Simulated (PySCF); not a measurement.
# Frequency calculation of Si₂H₂

- system: Si₂H₂, multiplicity 3
- method: UKS-based PBE0, Si def2-TZVP, H def2-TZVP; non-relativistic Hamiltonian; density fitting (PySCF 2.14.0)

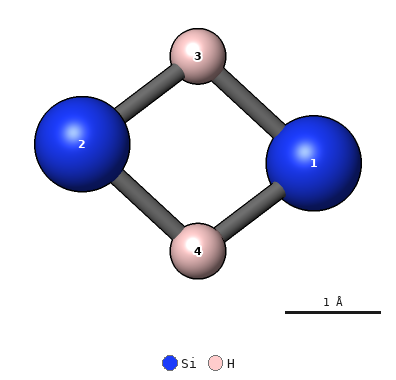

**Figure 1.** The input geometry (ball-and-stick view, seen at a tilt; atoms are numbered from 1 in the order of the input). Bond lengths as drawn: H–Si 1.67 Å.

## Input
```python
from pyscf import gto, scf, dft
mol = gto.M(atom='''
Si     1.303057     0.000000     0.000000
Si    -1.303057    -0.000000     0.000000
H     -0.000000     1.050998     0.000000
H      0.000000    -1.050998     0.000000''',
    basis={'Si': 'def2-TZVP', 'H': 'def2-TZVP'},
    charge=0, spin=2)
mf = dft.UKS(mol, xc='PBE0')
mf.grids.atom_grid = (75, 302)
aux = {'Si': 'def2-universal-JKFIT', 'H': 'def2-universal-JKFIT'}
mf = mf.density_fit(auxbasis=aux)
mf.conv_tol = 1e-09
mf.diis_space = 10
mf.max_cycle = 60
mf.verbose = 4
mf.kernel()
```

The script is an equivalent of the set-up of the self-consistent field. The run itself was carried out by a driver, which started from the orbitals of the step before it where there was one and computed the further properties.

Hardware: 4 threads of Intel Xeon @ 2.50GHz (Skylake/Cascade Lake), 16 GiB of memory available, shared host.

Launched with:
```bash
OMP_NUM_THREADS=4 python axn.py task.json out
```

## What the program printed
```
init E= -579.794956229468
  alpha nocc = 16  HOMO = -0.166486668397207  LUMO = -0.0568703299856476
  beta  nocc = 14  HOMO = -0.265829583895233  LUMO = -0.132785411676601
  HOMO = -0.166486668397  LUMO = -0.132785411677  gap/eV = 0.91706
cycle= 1 E= -579.794956229465  delta_E= 2.96e-12  |g|= 1.77e-06  |ddm|= 4.01e-06
  alpha nocc = 16  HOMO = -0.166486698429823  LUMO = -0.0568703480926123
  beta  nocc = 14  HOMO = -0.265829594781842  LUMO = -0.132785454520736
  HOMO = -0.16648669843  LUMO = -0.132785454521  gap/eV = 0.91706
Extra cycle  E= -579.79495622946  delta_E= 5.68e-12  |g|= 3.49e-06  |ddm|= 7.86e-06
converged SCF energy = -579.79495622946  <S^2> = 2.0141156  2S+1 = 3.0093957
```

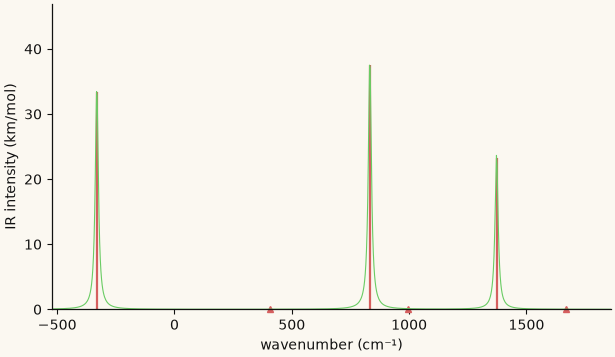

**Figure 2.** Harmonic infrared spectrum, unscaled: sticks (degenerate modes added up, dark ones marked on the axis) with a Lorentzian envelope of 16 cm⁻¹ full width, scaled to the tallest stick; imaginary modes are drawn at negative wavenumbers. 6 modes from 331i to 1668 cm⁻¹, 1 imaginary beyond 8i (331i cm⁻¹): a first-order saddle point, if the geometry is stationary. The strongest line is at 833 cm⁻¹ (38 km/mol). All modes, in cm⁻¹ (km/mol): 331i (33), 407 (0.0), 833 (38), 995 (0.0), 1373 (23), 1668 (0.0).

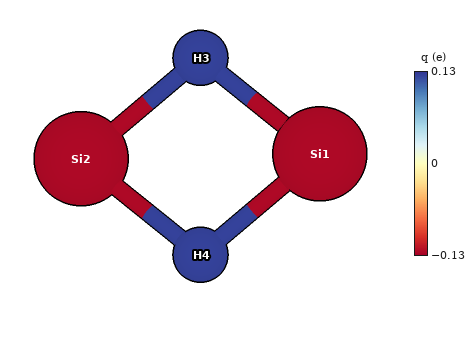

**Figure 3.** Mulliken charges, as the colour of each atom (ball-and-stick view, seen at a tilt; atoms are numbered from 1 in the order of the input). By element: Si −0.12 and H +0.12 e.

## Results in brief

- outcome: converged
- total energy: −579.794956 hartree
- ⟨S²⟩: 2.014
- zero-point energy: 0.012017 hartree
- dipole moment: 0.00 D
- wavenumbers, lowest and highest: 331i and 1668 cm⁻¹
- wall time: 30 s (CPU time 1.8 min)
- peak memory: 1 GiB
